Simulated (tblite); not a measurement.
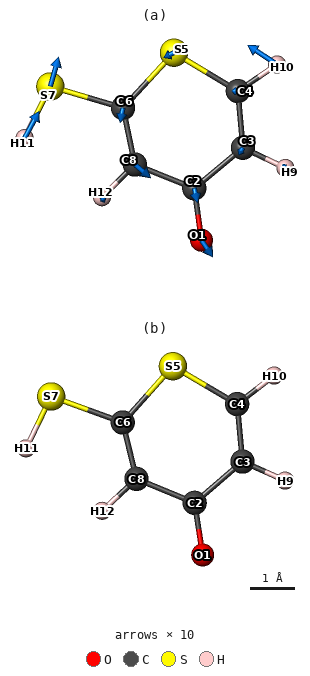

The structure of C5H4OS2 before (top) and after (bottom) a relaxation, at one scale. The blue arrows give the displacements, 10 times their true length.

A ball-and-stick model, seen face on.

Level of theory: GFN2-xTB geometry optimisation, gas phase in tblite 0.8.0. 

> What changed between the two?

The energy falls by 0.107 eV in 23 geometry steps. The largest move after the best rigid fit is that of H10, 0.083 Å. Largest moves by element: H 0.083 Å, S 0.072 Å, C 0.050 Å, O 0.048 Å. Near-neighbour distances that change, for instance: C2–C8 1.483 → 1.457 Å, C3–C4 1.318 → 1.336 Å, C4–H10 1.096 → 1.079 Å, C8–H12 1.073 → 1.082 Å. Bond angles that change, for instance: S7–C6–C8 118.4° → 123.8°, S5–C6–S7 116.2° → 111.7°, C6–S7–H11 100.0° → 95.8°.

The GFN2-xTB geometry optimisation behind this (12 atoms in its input) took 1.6 s of wall time on one thread of Intel Xeon at 2.5 GHz, with a peak memory of 0.18 GiB. The host was shared, so the time is rough.
